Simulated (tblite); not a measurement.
Geometry relaxation, with input and output: C3H9NOSi2 (part 1 of 4)

System: C3H9NOSi2, SMILES NC(=O)C1[SiH2]C[SiH2]1.
Method: GFN2-xTB geometry optimisation, gas phase (tblite 0.8.0).

It belongs to a series of runs on one base structure; here: H on C replaced by CONH2.

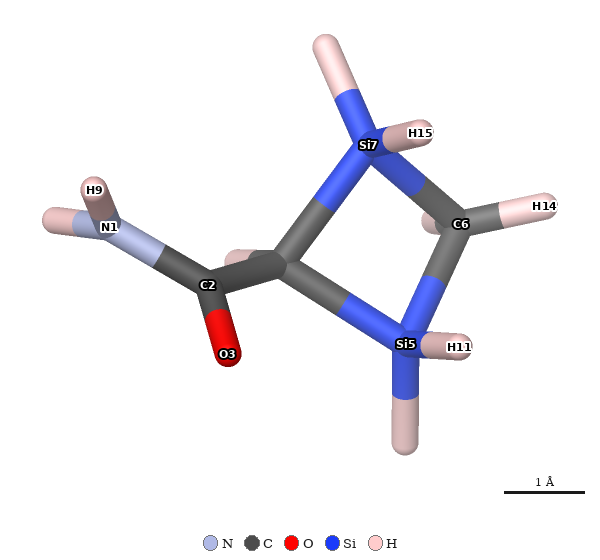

*The structure as given in the input (stick view, seen at a tilt; atoms are numbered from 1 in the order of the input).*

Bond lengths as drawn: C–C 1.46 Å, C–H 1.10 to 1.14 Å, C–N 1.44 Å, C–O 1.28 Å, C–Si 1.86 to 1.89 Å, H–N 1.04 to 1.06 Å and H–Si 1.45 to 1.48 Å.

### Results in brief

| quantity | value |
| --- | --- |
| outcome | converged |
| total energy | −583.1862 eV |
| hardware | 1 CPU thread, shared host |
| wall time | 0.8 s |
| peak memory | 0.18 GiB |

### The input
```
{"job": {"kind": "relax", "xc": "GFN2-xTB", "basis": "xTB"}, "charge": 0, "multiplicity": 1}
N      2.709600     0.048800     0.542100
C      1.546200    -0.665700     0.088400
O      1.732200    -1.719500    -0.612700
C      0.221600    -0.174500     0.470400
Si    -1.239300    -1.171400    -0.126500
C     -2.148600     0.481200    -0.053400
Si    -0.488000     1.216100    -0.545400
H      2.864600     0.332600     1.535800
H      3.411100     0.294100    -0.212000
H      0.135100     0.086100     1.574500
H     -1.105000    -1.533400    -1.558600
H     -1.761800    -2.192600     0.756900
H     -2.441200     0.778200     0.990900
H     -2.893000     0.621800    -0.845900
H     -0.323900     1.048400    -1.994800
H     -0.227200     2.558700    -0.021200
```

The first line tells a small driver script what to run in tblite; the rest is the geometry in Å.

Launched with:
```bash
OMP_NUM_THREADS=1 python <driver script> task.json out
```

### Log
```
step      E/eV     max force
  0    -581.74306    4.186
  1    -582.13469    3.694
  2    -582.30712    0.717
  3    -582.37977    0.697
  4    -582.46214    0.969
  5    -582.53540    0.955
  6    -582.60126    0.976
  7    -582.65709    0.929
  8    -582.72266    0.787
  9    -582.77738    0.726
 10    -582.83541    0.629
 11    -582.87706    0.516
 12    -582.90046    0.357
 13    -582.91540    0.329
 14    -582.92564    0.549
 15    -582.94273    0.461
 16    -582.96220    0.442
 17    -582.98411    0.365
 18    -582.99471    0.332
 19    -583.00853    0.294
 20    -583.01973    0.306
 21    -583.02973    0.222
 22    -583.03672    0.318
 23    -583.04160    0.469
 24    -583.04767    0.234
 25    -583.05391    0.161
 26    -583.05698    0.155
 27    -583.06179    0.168
 28    -583.06539    0.194
 29    -583.06958    0.182
 30    -583.07295    0.130
 31    -583.07597    0.142
 32    -583.07850    0.140
 33    -583.08047    0.129
 34    -583.08254    0.098
 35    -583.08449    0.115
 36    -583.08684    0.117
 37    -583.08864    0.125
 38    -583.09137    0.142
 39    -583.09380    0.136
 40    -583.09636    0.116
 41    -583.09890    0.150
 42    -583.10160    0.148
 43    -583.10420    0.138
 44    -583.10657    0.132
 45    -583.10894    0.131
 46    -583.11178    0.198
 47    -583.11523    0.230
 48    -583.11898    0.203
 49    -583.12260    0.203
 50    -583.12556    0.179
 51    -583.12773    0.130
 52    -583.12969    0.115
 53    -583.13221    0.148
 54    -583.13496    0.199
 55    -583.13835    0.336
 56    -583.14146    0.132
 57    -583.14385    0.153
 58    -583.14513    0.200
 59    -583.14725    0.147
 60    -583.14953    0.143
 61    -583.15292    0.162
 62    -583.15473    0.168
 63    -583.15630    0.102
 64    -583.15741    0.152
 65    -583.15871    0.150
 66    -583.16136    0.149
 67    -583.16364    0.124
 68    -583.16613    0.141
 69    -583.16832    0.228
 70    -583.17074    0.196
 71    -583.17304    0.325
 72    -583.17538    0.160
 73    -583.17704    0.100
 74    -583.17822    0.105
 75    -583.17894    0.091
 76    -583.18014    0.081
 77    -583.18106    0.109
 78    -583.18171    0.079
 79    -583.18218    0.086
 80    -583.18258    0.058
 81    -583.18296    0.052
 82    -583.18349    0.056
 83    -583.18389    0.068
 84    -583.18422    0.051
 85    -583.18442    0.043
 86    -583.18454    0.028
 87    -583.18463    0.024
 88    -583.18471    0.024
 89    -583.18480    0.023
 90    -583.18492    0.026
 91    -583.18510    0.031
 92    -583.18530    0.032
 93    -583.18548    0.026
 94    -583.18560    0.027
 95    -583.18570    0.027
 96    -583.18579    0.025
 97    -583.18592    0.022
 98    -583.18602    0.019
 99    -583.18610    0.024
100    -583.18614    0.013
101    -583.18616    0.009
```

### Trajectory as extended XYZ (Å, eV, eV/Å), 50 of the 102 frames kept, from step=0 to step=101
```
16
Properties=species:S:1:pos:R:3:forces:R:3 step=0 energy=-581.74306
N     2.7096    0.0488    0.5421   -0.3270   0.1550  -0.8140
C     1.5462   -0.6657    0.0884    2.3330  -2.6570  -0.7420
O     1.7322   -1.7195   -0.6127   -0.8690   3.7190   1.7130
C     0.2216   -0.1745    0.4704    1.5790  -0.6510   1.7430
Si   -1.2393   -1.1714   -0.1265   -0.7540  -1.4580  -0.3620
C    -2.1486    0.4812   -0.0534   -0.6990   0.4780   0.0150
Si   -0.4880    1.2161   -0.5454   -0.0570   1.9110  -0.4710
H     2.8646    0.3326    1.5358   -0.4130  -0.1550  -1.7810
H     3.4111    0.2941   -0.2120   -0.9710  -0.7990   1.7660
H     0.1351    0.0861    1.5745    0.3560  -0.2190  -1.2470
H    -1.1050   -1.5334   -1.5586   -0.0500  -0.1230   0.4970
H    -1.7618   -2.1926    0.7569   -0.0080  -0.2860   0.0920
H    -2.4412    0.7782    0.9909   -0.1990  -0.2490  -1.3690
H    -2.8930    0.6218   -0.8459   -0.2950   0.1040   0.9340
H    -0.3239    1.0484   -1.9948    0.2060   0.1850   0.1710
H    -0.2272    2.5587   -0.0212    0.1680   0.0440  -0.1460
16
Properties=species:S:1:pos:R:3:forces:R:3 step=2 energy=-582.30712
N     2.6987    0.0530    0.5236   -0.4220   0.1490   0.1210
C     1.5929   -0.6853    0.1081    0.0080  -0.4060   0.2530
O     1.7191   -1.6696   -0.6040    0.0350   0.6680  -0.1710
C     0.2601   -0.1930    0.5033   -0.0460  -0.2600  -0.4670
Si   -1.2556   -1.2013   -0.1326    0.1760   0.1580   0.2190
C    -2.1589    0.4906   -0.0567    0.5330  -0.1490  -0.4120
Si   -0.4893    1.2576   -0.5520    0.0100  -0.1840   0.2720
H     2.8520    0.3289    1.4852   -0.2830   0.1570  -0.5620
H     3.3901    0.2723   -0.1665    0.4090  -0.4070   0.2030
H     0.1465    0.0808    1.5460    0.2710   0.0410   0.1140
H    -1.1064   -1.5383   -1.5459   -0.0390  -0.2350   0.1460
H    -1.7636   -2.2041    0.7613   -0.1440  -0.4630   0.2150
H    -2.4491    0.7721    0.9544   -0.3620  -0.0180  -0.4290
H    -2.9055    0.6257   -0.8206   -0.5920   0.1560   0.3740
H    -0.3174    1.0544   -1.9907    0.2030   0.2190   0.0780
H    -0.2213    2.5649   -0.0243    0.2430   0.5750   0.0450
16
Properties=species:S:1:pos:R:3:forces:R:3 step=4 energy=-582.46214
N     2.6740    0.0646    0.5121   -0.0620   0.3510  -0.0300
C     1.6003   -0.6960    0.1383   -0.3760  -0.3960  -0.8000
O     1.7226   -1.6366   -0.6281    0.1880   0.1030  -0.2180
C     0.2681   -0.2115    0.4946   -0.4050   0.1580   0.2330
Si   -1.2519   -1.2078   -0.1197    0.0270  -0.2590   0.2320
C    -2.1389    0.4862   -0.0815   -0.2760  -0.0320  -0.1190
Si   -0.4840    1.2659   -0.5386    0.3410   0.1340   0.0780
H     2.8317    0.3422    1.4484   -0.1450   0.4350   0.5220
H     3.4075    0.2372   -0.1372    0.5560  -0.4820  -0.1590
H     0.1673    0.0803    1.5396    0.1430  -0.0030   0.0530
H    -1.1094   -1.5552   -1.5320   -0.0290  -0.2390   0.1500
H    -1.7718   -2.2341    0.7739   -0.0050  -0.1280  -0.0100
H    -2.4725    0.7682    0.9150   -0.1010  -0.0330  -0.1520
H    -2.9437    0.6358   -0.7888   -0.1950   0.0280   0.1040
H    -0.3022    1.0708   -1.9833    0.1950   0.2280   0.1660
H    -0.2048    2.5990   -0.0240    0.1440   0.1370  -0.0510
16
Properties=species:S:1:pos:R:3:forces:R:3 step=6 energy=-582.60126
N     2.6428    0.1011    0.4904    0.1930   0.2790  -0.0150
C     1.5883   -0.7137    0.1303    0.0400   0.5670  -0.7940
O     1.7403   -1.6037   -0.6797    0.1100  -0.3020  -0.2150
C     0.2556   -0.2249    0.4973    0.0120   0.1320   0.2780
Si   -1.2501   -1.2307   -0.0910   -0.3720  -0.1560  -0.0220
C    -2.1333    0.4788   -0.1176   -0.4600   0.0440   0.1410
Si   -0.4589    1.2842   -0.5174   -0.0430   0.1600  -0.0320
H     2.7966    0.3862    1.4361   -0.2090   0.2300   0.1520
H     3.4573    0.1597   -0.1053   -0.0310  -0.5610   0.1900
H     0.2014    0.0794    1.5384    0.0260  -0.0410   0.1940
H    -1.1146   -1.5922   -1.5041    0.0060  -0.2380   0.1930
H    -1.7817   -2.2784    0.7884    0.0760   0.0590  -0.0750
H    -2.5055    0.7616    0.8611    0.1870  -0.0150   0.3070
H    -3.0005    0.6489   -0.7478    0.1850  -0.1100  -0.3820
H    -0.2700    1.1059   -1.9633    0.2190   0.1970   0.1530
H    -0.1754    2.6468   -0.0271    0.0610  -0.2450  -0.0750
16
Properties=species:S:1:pos:R:3:forces:R:3 step=8 energy=-582.72266
N     2.6313    0.1425    0.4694    0.0540  -0.1520  -0.0370
C     1.5814   -0.6918    0.0689    0.1680   0.7470   0.1800
O     1.7606   -1.5888   -0.7276   -0.0280   0.1330  -0.0370
C     0.2451   -0.2266    0.5085    0.2420   0.0150  -0.2380
Si   -1.2718   -1.2502   -0.0701   -0.1910   0.3420  -0.0880
C    -2.1535    0.4745   -0.1354    0.0110   0.0400   0.2190
Si   -0.4482    1.3011   -0.5007   -0.4890  -0.1720   0.0680
H     2.7546    0.4353    1.4367   -0.2820  -0.0800  -0.5910
H     3.4929    0.0633   -0.0676   -0.2310  -0.2920   0.4000
H     0.2297    0.0757    1.5545    0.0840  -0.1550   0.0430
H    -1.1180   -1.6381   -1.4704    0.0150  -0.2240   0.1100
H    -1.7848   -2.3093    0.7957    0.0190   0.0190   0.0390
H    -2.5176    0.7563    0.8459    0.1780   0.0120   0.3850
H    -3.0314    0.6510   -0.7473    0.2290  -0.1190  -0.4880
H    -0.2294    1.1468   -1.9382    0.2010   0.1340   0.0290
H    -0.1486    2.6673   -0.0336    0.0190  -0.2490   0.0040
16
Properties=species:S:1:pos:R:3:forces:R:3 step=10 energy=-582.83541
N     2.6292    0.1685    0.4444    0.0450  -0.2040  -0.1080
C     1.5832   -0.6370    0.0122   -0.0730  -0.1560   0.5100
O     1.7749   -1.5585   -0.7632   -0.1550   0.6050   0.0760
C     0.2465   -0.2201    0.5079   -0.0120   0.1250  -0.3580
Si   -1.3020   -1.2473   -0.0579    0.2540   0.2770   0.0110
C    -2.1788    0.4753   -0.1320    0.1720   0.0280   0.0880
Si   -0.4698    1.3056   -0.4848   -0.3140  -0.2330   0.0070
H     2.7007    0.4756    1.4102   -0.2120  -0.0370  -0.5130
H     3.5103   -0.0395   -0.0119   -0.0290  -0.0660   0.2800
H     0.2583    0.0601    1.5686    0.1080  -0.2090  -0.2320
H    -1.1200   -1.6930   -1.4344   -0.0160  -0.1400   0.0310
H    -1.7844   -2.3290    0.8023   -0.0060   0.1050   0.0720
H    -2.5135    0.7529    0.8632   -0.0510   0.0400   0.1280
H    -3.0351    0.6427   -0.7831    0.2460  -0.0690  -0.1110
H    -0.1811    1.1908   -1.9138    0.0870   0.0570   0.0080
H    -0.1261    2.6620   -0.0390   -0.0450  -0.1230   0.1100
16
Properties=species:S:1:pos:R:3:forces:R:3 step=12 energy=-582.90046
N     2.6300    0.1778    0.4184    0.1260  -0.1260  -0.0350
C     1.5808   -0.6077    0.0025   -0.1300  -0.3330   0.0020
O     1.7758   -1.5091   -0.7914   -0.1930   0.1410  -0.1480
C     0.2470   -0.2091    0.4945   -0.1400   0.1200  -0.0520
Si   -1.3080   -1.2380   -0.0481    0.3130  -0.0780   0.0260
C    -2.1899    0.4777   -0.1261    0.0770  -0.0410   0.0530
Si   -0.4963    1.3035   -0.4757    0.1030   0.0580  -0.1290
H     2.6510    0.5058    1.3659   -0.0660   0.2350   0.0560
H     3.5220   -0.1180    0.0453    0.0390   0.0070   0.1140
H     0.2850    0.0375    1.5617   -0.0100  -0.0940  -0.1690
H    -1.1228   -1.7393   -1.4059   -0.0310  -0.0480   0.0180
H    -1.7843   -2.3359    0.8108    0.0310   0.2550   0.0420
H    -2.5166    0.7522    0.8757   -0.1650   0.0450  -0.0580
H    -3.0255    0.6339   -0.8079    0.1830  -0.0350   0.0980
H    -0.1428    1.2252   -1.8950   -0.0250  -0.0070   0.0170
H    -0.1131    2.6524   -0.0361   -0.1130  -0.0970   0.1650
16
Properties=species:S:1:pos:R:3:forces:R:3 step=14 energy=-582.92564
N     2.6289    0.1763    0.4040    0.4240  -0.3320   0.1050
C     1.5729   -0.6080    0.0029    0.0290   0.0810  -0.4170
O     1.7630   -1.4736   -0.8263   -0.1760  -0.2790  -0.2170
C     0.2412   -0.1982    0.4817    0.1690  -0.0610   0.0990
Si   -1.2899   -1.2390   -0.0394   -0.0020  -0.1140  -0.0670
C    -2.1869    0.4750   -0.1220    0.0570  -0.0650   0.0650
Si   -0.5033    1.3081   -0.4771    0.1280   0.1310  -0.0490
H     2.6152    0.5424    1.3378    0.0170   0.2530   0.0910
H     3.5383   -0.1692    0.0889   -0.4000   0.2020   0.1820
H     0.3018    0.0186    1.5466   -0.1220   0.0590   0.0870
H    -1.1270   -1.7718   -1.3866   -0.0060  -0.0150  -0.0170
H    -1.7830   -2.3255    0.8212    0.0460   0.2270   0.0980
H    -2.5337    0.7545    0.8727   -0.0950   0.0170  -0.0700
H    -3.0128    0.6276   -0.8110    0.0790  -0.0520   0.0150
H    -0.1206    1.2465   -1.8831   -0.0390  -0.0340  -0.1000
H    -0.1117    2.6451   -0.0218   -0.1090  -0.0160   0.1960
16
Properties=species:S:1:pos:R:3:forces:R:3 step=16 energy=-582.96220
N     2.6358    0.1501    0.4165   -0.2940  -0.1430   0.2980
C     1.5702   -0.6150   -0.0077    0.1510   0.2630  -0.1920
O     1.7378   -1.4758   -0.8461   -0.0300  -0.2030  -0.1860
C     0.2458   -0.1914    0.4750    0.2380  -0.1320   0.0230
Si   -1.2689   -1.2403   -0.0439   -0.1640   0.0590  -0.0810
C    -2.1761    0.4701   -0.1099    0.0490  -0.0030  -0.0470
Si   -0.5006    1.3112   -0.4868    0.0230  -0.0350   0.1170
H     2.6094    0.5668    1.3342   -0.0200   0.0830  -0.1490
H     3.5366   -0.1641    0.1023    0.1970  -0.0550  -0.0130
H     0.2940    0.0125    1.5397   -0.0640   0.1190   0.1650
H    -1.1288   -1.7770   -1.3882    0.0120  -0.0350  -0.0640
H    -1.7777   -2.2921    0.8306    0.0060   0.0380   0.2000
H    -2.5463    0.7593    0.8739   -0.0090  -0.0270  -0.0770
H    -2.9875    0.6192   -0.8128   -0.0310  -0.0630  -0.0370
H    -0.1237    1.2433   -1.8904   -0.0200  -0.0030  -0.1400
H    -0.1275    2.6321    0.0022   -0.0450   0.1380   0.1820
16
Properties=species:S:1:pos:R:3:forces:R:3 step=19 energy=-583.00853
N     2.6370    0.0974    0.4380    0.2330  -0.1790   0.0000
C     1.5741   -0.6016   -0.0615   -0.0510  -0.1990   0.0810
O     1.7032   -1.4511   -0.9252    0.1710   0.2110   0.0720
C     0.2662   -0.1900    0.4643   -0.1550   0.0180  -0.0190
Si   -1.2570   -1.2408   -0.0459   -0.0990   0.0010   0.0260
C    -2.1634    0.4639   -0.1065   -0.0500   0.0600  -0.1510
Si   -0.4944    1.3197   -0.4803    0.0670   0.0020   0.0480
H     2.5569    0.6458    1.2810   -0.0280  -0.1060  -0.2080
H     3.5582   -0.2224    0.1745   -0.0500   0.1020   0.0390
H     0.3019    0.0038    1.5377    0.0810   0.0530  -0.0600
H    -1.1341   -1.8274   -1.3731   -0.0030   0.0200  -0.0010
H    -1.7700   -2.2471    0.8826    0.0320   0.0300   0.1420
H    -2.5768    0.7599    0.8572    0.1020  -0.0540  -0.0180
H    -2.9612    0.5953   -0.8252   -0.0920  -0.0280  -0.1470
H    -0.1030    1.2698   -1.8949   -0.0980   0.0480   0.1320
H    -0.1452    2.6337    0.0658   -0.0600   0.0220   0.0650
16
Properties=species:S:1:pos:R:3:forces:R:3 step=21 energy=-583.02973
N     2.6450    0.0564    0.4500    0.0780  -0.0440   0.0830
C     1.5766   -0.6023   -0.0776   -0.0670  -0.2120  -0.0070
O     1.7030   -1.4225   -0.9676    0.0990   0.0370   0.0140
C     0.2691   -0.1926    0.4587   -0.1040   0.0510  -0.0080
Si   -1.2648   -1.2409   -0.0442   -0.0120  -0.0890   0.0770
C    -2.1615    0.4665   -0.1221   -0.0760  -0.0190  -0.0930
Si   -0.4856    1.3258   -0.4681   -0.0230   0.1090  -0.0220
H     2.5240    0.6792    1.2285    0.0650  -0.0270  -0.0020
H     3.5737   -0.2530    0.2185    0.0170   0.0600  -0.0560
H     0.3161    0.0055    1.5326    0.0720  -0.0120  -0.0920
H    -1.1371   -1.8549   -1.3638   -0.0230   0.0560   0.1020
H    -1.7645   -2.2273    0.9263    0.0680   0.1210   0.0060
H    -2.5847    0.7537    0.8401    0.0990  -0.0220  -0.0150
H    -2.9620    0.5811   -0.8417   -0.0340   0.0370  -0.1570
H    -0.0982    1.2910   -1.8861   -0.0840   0.0700   0.1760
H    -0.1568    2.6431    0.1052   -0.0740  -0.1150  -0.0050
```

Hardware used: one thread of Arm Neoverse V1. The machine was shared with other jobs.
